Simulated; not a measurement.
Geometry relaxation, with input and output: AlBr3

AlBr3, SMILES [Br][Al]([Br])[Br], computed with RKS PBE0-D4/def2-TZVPP.

Figures and captions count atoms from 1; the log counts them from 0 in places.

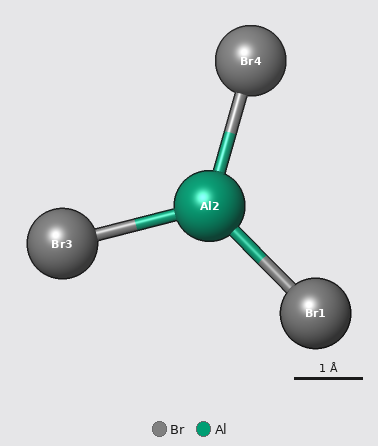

The structure as given in the input (ball-and-stick view, seen on its broad side; atoms are numbered from 1 in the order of the input). Sticks mark near contacts.

Input file
```yaml
crystal:
  periodic: [false, false, false]
  atoms:
    - { symbol: Br, position_ang: [-1.84350166, -1.28649349, -0.00208157] }
    - { symbol: Al, position_ang: [0.00116469, -0.00176004, -0.00063727] }
    - { symbol: Br, position_ang: [2.03677074, -0.95407573, 0.00544115] }
    - { symbol: Br, position_ang: [-0.19202376, 2.23855926, -0.00357232] }
basis:
  gaussian: { orbitals: def2-TZVPP }
hamiltonian:
  xc: pbe0
  dispersion: d4
relax:
  f_tol: 0.002
  max_steps: 150
```

Run on 4 threads of Intel Xeon @ 2.50GHz (Skylake/Cascade Lake), 189 GiB of memory available, shared host.

Run as:
```bash
dft run input.yaml --threads 4 --pin off --max-ram 10240MiB --backend cpu --events-out ev --progress --plain --runs-dir out
```

Log
```
The last accepted step is kept in [file] (removed where the run ends without a failure and the disk answers)
Engine: dft, x86_64-unknown-linux-gnu
Functional definition: PBE0
  parameter a = 0.25
  parameter kappa = 0.804
  parameter beta = 0.06672455060314922
  exchange = (1 - a)*pbe_x(kappa = kappa, mu = beta*pi^2/3) + a*exact_x
  correlation = pbe_c(beta = beta)
1539 factors; their error is unknown
mean field evaluation 1: about -216712.5869 eV, gradient 1.4e1 eV
mean field evaluation 2: about -216712.6896 eV, gradient 1.3e1 eV
mean field evaluation 4: about -216713.1221 eV, gradient 5.6e-1 eV
mean field evaluation 8: about -216714.4312 eV, gradient 6.5e-1 eV
mean field evaluation 16: about -216714.4316 eV, gradient 7.3e-5 eV
mean field -216714.43155221 eV, -7964.1084652260 hartree, gradient 7.3e-5 eV, S^2 0.000000; 0 other end points of the search recorded, 0 dependent functions left out
the calculation of the forces begins
reference -216714.43157929 eV, -7964.1084662212 hartree; 59, 59 occupied and 127, 127 virtual orbitals, 1539 factors
relax step   1: F+E_penalty+E_count = -216714.57676104 eV  Δ(F+E_penalty+E_count) = +0.000e0 eV  max|allowed force component| = 2.965e-1 eV/Å  Δτ_max = 0.0000 Å  (25 SCF iters, accepted)
these checks for a lower state are left out or cut short: starts, cluster_reference, orbital_swaps, neighbouring_geometries, increment
1539 factors; their error is unknown
mean field -216714.43866921 eV, -7964.1087267710 hartree, gradient 2.0e-5 eV, S^2 0.000000; 0 other end points of the search recorded, 0 dependent functions left out
the calculation of the forces begins
reference -216714.43869620 eV, -7964.1087277629 hartree; 59, 59 occupied and 127, 127 virtual orbitals, 1539 factors
relax step   2: F+E_penalty+E_count = -216714.58516857 eV  Δ(F+E_penalty+E_count) = -8.408e-3 eV  max|allowed force component| = 9.652e-3 eV/Å  Δτ_max = 0.0187 Å  (29 SCF iters, accepted)
these checks for a lower state are left out or cut short: starts, cluster_reference, orbital_swaps, neighbouring_geometries, increment
1539 factors; their error is unknown
mean field -216714.43863973 eV, -7964.1087256875 hartree, gradient 2.0e-5 eV, S^2 0.000000; 0 other end points of the search recorded, 0 dependent functions left out
the calculation of the forces begins
reference -216714.43866672 eV, -7964.1087266793 hartree; 59, 59 occupied and 127, 127 virtual orbitals, 1539 factors
relax step   3: F+E_penalty+E_count = -216714.58517529 eV  Δ(F+E_penalty+E_count) = -6.722e-6 eV  max|allowed force component| = 5.131e-4 eV/Å  Δτ_max = 0.0006 Å  (30 SCF iters, accepted)
1539 factors; their error is unknown
mean field evaluation 32: about -216713.1319 eV, gradient 2.8e-4 eV
```

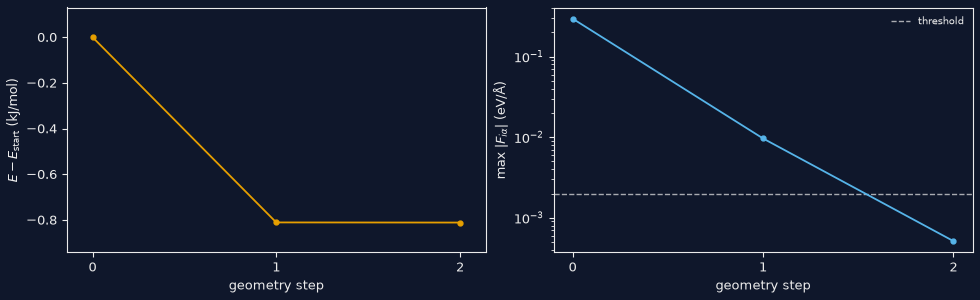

Progress of the relaxation, step by step (the first geometry is step 0 here and step 1 in the log).

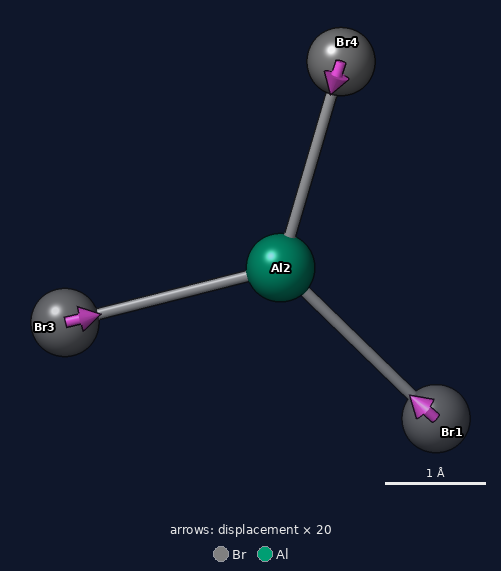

The starting structure with the displacements as pink arrows, magnified 20 times (ball-and-stick view, seen at a tilt). The two geometries are laid on each other by the best rigid fit. The largest moves after the best rigid fit, 0.019 Å, are those of Br1, Br3 and Br4. By element the largest moves are Br 0.019 Å, Al 0.001 Å. Among the contacts that change: Al2–Br3 2.247 → 2.229 Å. Over 2 geometry steps the energy falls by 0.81 kJ/mol. Largest force component: 0.3 eV/Å at the start, 0.00051 eV/Å at the end. (Atoms are counted from 1 in the order of the input.)

```
mean field -216714.43863973 eV, -7964.1087256875 hartree, gradient 2.0e-5 eV, S^2 0.000000; 1 other end points of the search recorded, 0 dependent functions left out
the calculation of the forces begins
reference -216714.43866671 eV, -7964.1087266793 hartree; 59, 59 occupied and 127, 127 virtual orbitals, 1539 factors
Total energy: -216714.58520228 eV, -7964.1141117621 hartree
Atom 0 at    -1.827387    -1.276310    -0.002186 Å, force    -0.000035    -0.000156    -0.000064 eV/Å
Atom 1 at     0.000617    -0.000987    -0.000269 Å, force    -0.000379     0.000513     0.000192 eV/Å
Atom 2 at     2.019125    -0.946257     0.005271 Å, force     0.000345    -0.000219    -0.000063 eV/Å
Atom 3 at    -0.189945     2.219783    -0.003666 Å, force     0.000068    -0.000139    -0.000064 eV/Å
Dipole moment:     0.000033    -0.000073    -0.000048 e Å
```

Trajectory as extended XYZ (Å, eV, eV/Å), 3 frames, from step=1 to step=3
```
4
Properties=species:S:1:pos:R:3:forces:R:3 step=1 energy=-216714.57676
Br   -1.8435   -1.2865   -0.0021    0.2390   0.1640  -0.0003
Al    0.0012   -0.0018   -0.0006   -0.0089   0.0135   0.0016
Br    2.0368   -0.9541    0.0054   -0.2567   0.1190  -0.0012
Br   -0.1920    2.2386   -0.0036    0.0266  -0.2965  -0.0001
4
Properties=species:S:1:pos:R:3:forces:R:3 step=2 energy=-216714.58517
Br   -1.8279   -1.2765   -0.0022    0.0070   0.0042  -0.0002
Al    0.0007   -0.0011   -0.0004   -0.0020   0.0029   0.0005
Br    2.0197   -0.9464    0.0053   -0.0061   0.0026  -0.0002
Br   -0.1901    2.2202   -0.0036    0.0011  -0.0097  -0.0002
4
Properties=species:S:1:pos:R:3:forces:R:3 step=3 energy=-216714.58517
Br   -1.8274   -1.2763   -0.0022    0.0000  -0.0002  -0.0001
Al    0.0006   -0.0010   -0.0003   -0.0004   0.0005   0.0002
Br    2.0191   -0.9463    0.0053    0.0003  -0.0002  -0.0001
Br   -0.1899    2.2198   -0.0037    0.0001  -0.0001  -0.0001
```

Key numbers

- outcome: converged
- total energy: −216714.5852 eV
- mean-field energy: −216714.4387 eV
- SCF solution under orbital rotations: stable
- largest force (length of the vector) at the end: 0.001 eV/Å
- wall time: 66 s (CPU time 2.7 min)
- peak memory: 0.74 GiB
